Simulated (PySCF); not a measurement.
# NH3: NMR shifts at several levels of theory, part 2 of 2

PySCF 2.14.0. Atoms count from 0. The steps go on from the part before.

### Step 8. NMR shieldings: PBE0/aug-pcSseg-1

What the job is given:

```
{"job": {"kind": "nmr", "xc": "PBE0", "basis": "aug-pcSseg-1", "pop": false}, "charge": 0, "multiplicity": 1}
N      0.005567     0.002694     0.269341
H      0.924501    -0.196064    -0.106804
H     -0.630350    -0.700539    -0.086466
H     -0.289484     0.898682    -0.098925
```

Level: GIAO PBE0/aug-pcSseg-1 NMR shielding, non-relativistic, gas phase.

Output:

```text
coarse grid: 2928 points
cycle   1  E = -56.4563023930  dE = -8.829e-02  |g| = 3.624e-01  |ddm| = 1.643e+00
cycle   2  E = -56.4310566824  dE =  2.525e-02  |g| = 5.029e-01  |ddm| = 5.707e-01
cycle   3  E = -56.4858264112  dE = -5.477e-02  |g| = 1.592e-02  |ddm| = 3.140e-01
cycle   4  E = -56.4858772844  dE = -5.087e-05  |g| = 2.810e-03  |ddm| = 1.065e-02
cycle   5  E = -56.4858787570  dE = -1.473e-06  |g| = 3.182e-04  |ddm| = 1.803e-03
final grid: 27112 points
cycle   6  E = -56.4877999686  dE = -4.271e-06  |g| = 5.590e-03  |ddm| = 1.249e-02
cycle   7  E = -56.4877942628  dE =  5.706e-06  |g| = 7.736e-03  |ddm| = 7.636e-03
cycle   8  E = -56.4878064669  dE = -1.220e-05  |g| = 8.476e-05  |ddm| = 4.516e-03
cycle   9  E = -56.4878064686  dE = -1.694e-09  |g| = 2.469e-05  |ddm| = 7.568e-05
cycle  10  E = -56.4878064688  dE = -1.625e-10  |g| = 1.874e-06  |ddm| = 2.287e-05
converged SCF energy = -56.4878064688

GIAO shielding tensors (ppm)
atom      isotropic    diamagn.    paramagn.     s11        s22        s33       span
  0 N      259.521     321.484     -61.963    228.268    275.139    275.157     46.889
  1 H       31.416      31.311       0.105     25.829     26.762     41.657     15.827
  2 H       31.413      31.313       0.100     25.828     26.759     41.652     15.824
  3 H       31.414      31.312       0.102     25.829     26.759     41.653     15.825
```

Run time: 0.5 s. Hardware: 1 thread, shared host.

Key values: δ N0 0.0, H1 0.25 ppm (means over like atoms).

### Step 9. Nuclear shieldings: PBE0/IGLO-II

What the job is given:

```
{"job": {"kind": "nmr", "xc": "PBE0", "basis": "IGLO-II", "pop": false}, "charge": 0, "multiplicity": 1}
N      0.005567     0.002694     0.269341
H      0.924501    -0.196064    -0.106804
H     -0.630350    -0.700539    -0.086466
H     -0.289484     0.898682    -0.098925
```

Level: GIAO PBE0/IGLO-II NMR shielding, non-relativistic, gas phase.

Output:

```text
coarse grid: 2928 points
cycle   1  E = -56.4806613592  dE = -8.414e-02  |g| = 3.783e-01  |ddm| = 1.103e+00
cycle   2  E = -56.4630020231  dE =  1.766e-02  |g| = 4.874e-01  |ddm| = 4.910e-01
cycle   3  E = -56.5115145744  dE = -4.851e-02  |g| = 1.764e-02  |ddm| = 2.556e-01
cycle   4  E = -56.5115649584  dE = -5.038e-05  |g| = 3.164e-03  |ddm| = 1.617e-02
cycle   5  E = -56.5115667075  dE = -1.749e-06  |g| = 1.918e-04  |ddm| = 2.180e-03
final grid: 27112 points
cycle   6  E = -56.5054333983  dE = -1.157e-05  |g| = 5.344e-03  |ddm| = 5.633e-03
cycle   7  E = -56.5054296550  dE =  3.743e-06  |g| = 6.941e-03  |ddm| = 5.729e-03
cycle   8  E = -56.5054389351  dE = -9.280e-06  |g| = 7.949e-05  |ddm| = 3.234e-03
cycle   9  E = -56.5054389367  dE = -1.536e-09  |g| = 2.311e-05  |ddm| = 8.685e-05
cycle  10  E = -56.5054389368  dE = -1.340e-10  |g| = 2.735e-06  |ddm| = 2.946e-05
converged SCF energy = -56.5054389368

GIAO shielding tensors (ppm)
atom      isotropic    diamagn.    paramagn.     s11        s22        s33       span
  0 N      267.141     314.538     -47.397    231.959    284.723    284.743     52.784
  1 H       32.407      31.172       1.236     26.772     27.919     42.531     15.759
  2 H       32.404      31.172       1.232     26.770     27.915     42.527     15.757
  3 H       32.405      31.171       1.234     26.771     27.916     42.528     15.757
```

Run time: 0.4 s. Hardware: 1 thread, shared host.

Key values: δ N0 0.0, H1 -0.30 ppm (means over like atoms).

### Step 10. Nuclear shieldings: PBE0/Sadlej pVTZ

What the job is given:

```
{"job": {"kind": "nmr", "xc": "PBE0", "basis": "Sadlej pVTZ", "pop": false}, "charge": 0, "multiplicity": 1}
N      0.005567     0.002694     0.269341
H      0.924501    -0.196064    -0.106804
H     -0.630350    -0.700539    -0.086466
H     -0.289484     0.898682    -0.098925
```

Method: GIAO PBE0/Sadlej pVTZ NMR shielding, non-relativistic, gas phase.

Output:

```text
coarse grid: 2928 points
cycle   1  E = -56.4754287541  dE = -8.644e-02  |g| = 3.594e-01  |ddm| = 2.698e+00
cycle   2  E = -56.4499685653  dE =  2.546e-02  |g| = 4.975e-01  |ddm| = 6.522e-01
cycle   3  E = -56.5052288924  dE = -5.526e-02  |g| = 1.453e-02  |ddm| = 3.605e-01
cycle   4  E = -56.5052760905  dE = -4.720e-05  |g| = 3.070e-03  |ddm| = 1.187e-02
cycle   5  E = -56.5052780941  dE = -2.004e-06  |g| = 3.513e-04  |ddm| = 2.415e-03
final grid: 27112 points
cycle   6  E = -56.5052915100  dE = -5.474e-06  |g| = 4.864e-03  |ddm| = 1.675e-02
cycle   7  E = -56.5052872424  dE =  4.268e-06  |g| = 6.670e-03  |ddm| = 8.534e-03
cycle   8  E = -56.5052967203  dE = -9.478e-06  |g| = 1.185e-04  |ddm| = 4.851e-03
cycle   9  E = -56.5052967237  dE = -3.380e-09  |g| = 2.859e-05  |ddm| = 9.737e-05
cycle  10  E = -56.5052967240  dE = -2.534e-10  |g| = 1.529e-06  |ddm| = 3.527e-05
converged SCF energy = -56.5052967240

GIAO shielding tensors (ppm)
atom      isotropic    diamagn.    paramagn.     s11        s22        s33       span
  0 N      272.527     250.026      22.500    247.745    284.909    284.927     37.182
  1 H       32.140      27.443       4.697     26.795     27.627     41.997     15.203
  2 H       32.136      27.436       4.701     26.793     27.624     41.993     15.200
  3 H       32.137      27.440       4.697     26.793     27.624     41.994     15.201
```

Run time: 0.6 s. Hardware: 1 thread, shared host.

Key values: δ N0 0.0, H1 -0.05 ppm (means over like atoms).

### Step 11. NMR shieldings: PBE0/ANO-RCC-VDZP

What the job is given:

```
{"job": {"kind": "nmr", "xc": "PBE0", "basis": "ANO-RCC-VDZP", "pop": false}, "charge": 0, "multiplicity": 1}
N      0.005567     0.002694     0.269341
H      0.924501    -0.196064    -0.106804
H     -0.630350    -0.700539    -0.086466
H     -0.289484     0.898682    -0.098925
```

Level: GIAO PBE0/ANO-RCC-VDZP NMR shielding, non-relativistic, gas phase.

Output:

```text
coarse grid: 2928 points
cycle   1  E = -56.4811947412  dE = -8.531e-02  |g| = 3.719e-01  |ddm| = 2.386e+00
cycle   2  E = -56.4643330713  dE =  1.686e-02  |g| = 4.649e-01  |ddm| = 6.141e-01
cycle   3  E = -56.5115743824  dE = -4.724e-02  |g| = 1.608e-02  |ddm| = 3.251e-01
cycle   4  E = -56.5116326261  dE = -5.824e-05  |g| = 1.758e-03  |ddm| = 1.152e-02
cycle   5  E = -56.5116332644  dE = -6.383e-07  |g| = 2.509e-04  |ddm| = 1.829e-03
final grid: 27112 points
cycle   6  E = -56.5082606064  dE = -7.283e-06  |g| = 5.188e-03  |ddm| = 1.467e-02
cycle   7  E = -56.5082568495  dE =  3.757e-06  |g| = 6.751e-03  |ddm| = 7.405e-03
cycle   8  E = -56.5082665230  dE = -9.673e-06  |g| = 9.649e-05  |ddm| = 4.271e-03
cycle   9  E = -56.5082665252  dE = -2.212e-09  |g| = 2.477e-05  |ddm| = 6.479e-05
cycle  10  E = -56.5082665254  dE = -1.857e-10  |g| = 1.557e-06  |ddm| = 4.009e-05
converged SCF energy = -56.5082665254

GIAO shielding tensors (ppm)
atom      isotropic    diamagn.    paramagn.     s11        s22        s33       span
  0 N      274.184     305.205     -31.021    234.606    293.967    293.980     59.374
  1 H       32.095      31.054       1.041     26.266     27.146     42.873     16.607
  2 H       32.091      31.055       1.037     26.264     27.143     42.868     16.604
  3 H       32.092      31.053       1.039     26.265     27.143     42.869     16.604
```

It took 0.4 s on 1 thread, shared host.

This run: δ N0 0.0, H1 -0.33 ppm (means over like atoms).

### Step 12. Shielding tensors: PBE0/pcseg-1

What the job is given:

```
{"job": {"kind": "nmr", "xc": "PBE0", "basis": "pcseg-1", "pop": false}, "charge": 0, "multiplicity": 1}
N      0.005567     0.002694     0.269341
H      0.924501    -0.196064    -0.106804
H     -0.630350    -0.700539    -0.086466
H     -0.289484     0.898682    -0.098925
```

With the program's defaults for keys left out, this is: GIAO PBE0/pcseg-1 NMR shielding, non-relativistic, gas phase.

Output:

```text
coarse grid: 2928 points
cycle   1  E = -56.4476396283  dE = -8.718e-02  |g| = 3.401e-01  |ddm| = 1.532e+00
cycle   2  E = -56.4365729928  dE =  1.107e-02  |g| = 4.119e-01  |ddm| = 4.982e-01
cycle   3  E = -56.4727447992  dE = -3.617e-02  |g| = 1.731e-02  |ddm| = 2.768e-01
cycle   4  E = -56.4728069984  dE = -6.220e-05  |g| = 1.615e-03  |ddm| = 1.253e-02
cycle   5  E = -56.4728074823  dE = -4.838e-07  |g| = 2.145e-04  |ddm| = 1.153e-03
final grid: 27112 points
cycle   6  E = -56.4747955401  dE = -4.560e-06  |g| = 5.393e-03  |ddm| = 8.377e-03
cycle   7  E = -56.4747918781  dE =  3.662e-06  |g| = 6.880e-03  |ddm| = 7.906e-03
cycle   8  E = -56.4748017514  dE = -9.873e-06  |g| = 5.819e-05  |ddm| = 4.388e-03
cycle   9  E = -56.4748017524  dE = -9.312e-10  |g| = 1.437e-05  |ddm| = 5.554e-05
converged SCF energy = -56.4748017524

GIAO shielding tensors (ppm)
atom      isotropic    diamagn.    paramagn.     s11        s22        s33       span
  0 N      270.912     312.438     -41.526    236.981    287.869    287.888     50.907
  1 H       31.943      30.875       1.068     26.195     27.009     42.624     16.430
  2 H       31.939      30.875       1.065     26.193     27.006     42.620     16.427
  3 H       31.940      30.874       1.067     26.194     27.006     42.621     16.427
```

Run time: 0.3 s. Hardware: 1 thread, shared host.

In short: δ N0 0.0, H1 -0.07 ppm (means over like atoms).

### Step 13. Nuclear shieldings: PBE0/MINI

What the job is given:

```
{"job": {"kind": "nmr", "xc": "PBE0", "basis": "MINI", "pop": false}, "charge": 0, "multiplicity": 1}
N      0.005567     0.002694     0.269341
H      0.924501    -0.196064    -0.106804
H     -0.630350    -0.700539    -0.086466
H     -0.289484     0.898682    -0.098925
```

Level: GIAO PBE0/MINI NMR shielding, non-relativistic, gas phase.

Output:

```text
coarse grid: 2928 points
cycle   1  E = -55.9848970314  dE =  5.711e-02  |g| = 3.345e-01  |ddm| = 2.179e+00
cycle   2  E = -55.9996928346  dE = -1.480e-02  |g| = 2.684e-01  |ddm| = 8.841e-01
cycle   3  E = -56.0225646925  dE = -2.287e-02  |g| = 1.621e-03  |ddm| = 3.930e-01
cycle   4  E = -56.0225658391  dE = -1.147e-06  |g| = 1.309e-04  |ddm| = 5.228e-03
final grid: 27112 points
cycle   5  E = -56.0182799551  dE = -2.055e-06  |g| = 2.195e-03  |ddm| = 8.540e-03
cycle   6  E = -56.0182805384  dE = -5.833e-07  |g| = 1.787e-03  |ddm| = 5.982e-03
cycle   7  E = -56.0182815463  dE = -1.008e-06  |g| = 2.017e-05  |ddm| = 2.577e-03
cycle   8  E = -56.0182815466  dE = -2.814e-10  |g| = 1.774e-07  |ddm| = 9.619e-05
converged SCF energy = -56.0182815466

GIAO shielding tensors (ppm)
atom      isotropic    diamagn.    paramagn.     s11        s22        s33       span
  0 N      301.520     309.505      -7.985    257.199    323.656    323.704     66.506
  1 H       31.012      26.879       4.133     24.949     26.789     41.297     16.349
  2 H       31.009      26.873       4.136     24.948     26.787     41.292     16.344
  3 H       31.010      26.876       4.134     24.949     26.788     41.294     16.345
```

Wall time 0.1 s (1 thread, shared host).

In short: δ N0 0.0, H1 -0.29 ppm (means over like atoms).

### Step 14. Comparing the runs: NMR shifts

Isotropic shieldings (ppm), means over like atoms, with basis size and wall time:

```tsv
run	H1	N0	functions	time
PBE0/pcJ-1	31.88	268.9	57	0.6 s
PBE0/3-21G	33.59	269.1	15	0.2 s
PBE0/6-311G**	32.33	274.6	36	0.4 s
PBE0/6-31++G**	31.70	272.8	36	0.5 s
PBE0/def2-SVPD	31.76	269.2	44	0.5 s
PBE0/def2-TZVPP	31.73	266.2	73	0.8 s
PBE0/aug-pcSseg-1	31.41	259.5	53	0.5 s
PBE0/IGLO-II	32.41	267.1	40	0.4 s
PBE0/Sadlej pVTZ	32.14	272.5	51	0.6 s
PBE0/ANO-RCC-VDZP	32.09	274.2	29	0.4 s
PBE0/pcseg-1	31.94	270.9	29	0.3 s
PBE0/MINI	31.01	301.5	8	0.1 s
```

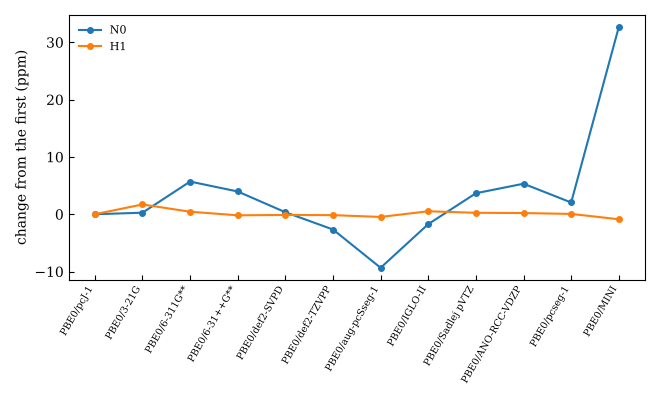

How the tabulated atoms move from run to run.

### Step 15. Results

This closing draws on all 2 parts.

```
                                                           quantity                                             value
1H shifts against TMS (PBE0/pcJ-1, means over atoms taken as alike)                                         -0.07 ppm
                                       shieldings of N (PBE0/pcJ-1)                                      N0 268.9 ppm
                                       range of the shielding of N0                                259.5 to 301.5 ppm
                                      property runs in this session  12, of which 0 failed and 1 gave unsound results
```

Single values in the summary come from the first run of each kind that ended normally (PBE0/pcJ-1), which need not be the best level. At PBE0/pcJ-1: The widest tensor belongs to N0: span 59 ppm, with a paramagnetic part of -48 ppm. Across the 12 runs the shielding of N0 moves most, between 259.5 (PBE0/aug-pcSseg-1) and 301.5 ppm (PBE0/MINI). A minimal basis is unusable for shieldings, so that end is no result.
